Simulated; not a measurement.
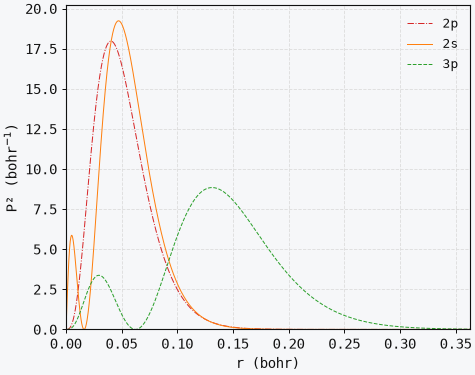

The Np⁷⁵⁺ ion; electrons: [Ar]. The calculation used the in-house radial solver at this level: scalar-relativistic Kohn-Sham, SCAN, spin-polarised, spherical densities, finite nucleus.

```
Z 93
configuration [Ar] 4s0 3d0 4p0
relativity scalar-relativistic
functional scan,scan
spin polarised
nucleus finite rms 5.7436 fm
c 137.035999084
```

The plot shows the radial probability densities P² of 3p, 2p and 2s.

### What does the plot show?

2p: outer maximum at 0.0405 bohr, ⟨r⟩ = 0.0521 bohr, 0 nodes, eigenvalue −24.96 keV; 2s: outer maximum at 0.0473 bohr, ⟨r⟩ = 0.0560 bohr, 1 node, eigenvalue −28.79 keV; 3p: outer maximum at 0.131 bohr, ⟨r⟩ = 0.139 bohr, 1 node, eigenvalue −10.20 keV.

Run time: the run behind this took 0.07 s on one thread (processor not recorded).
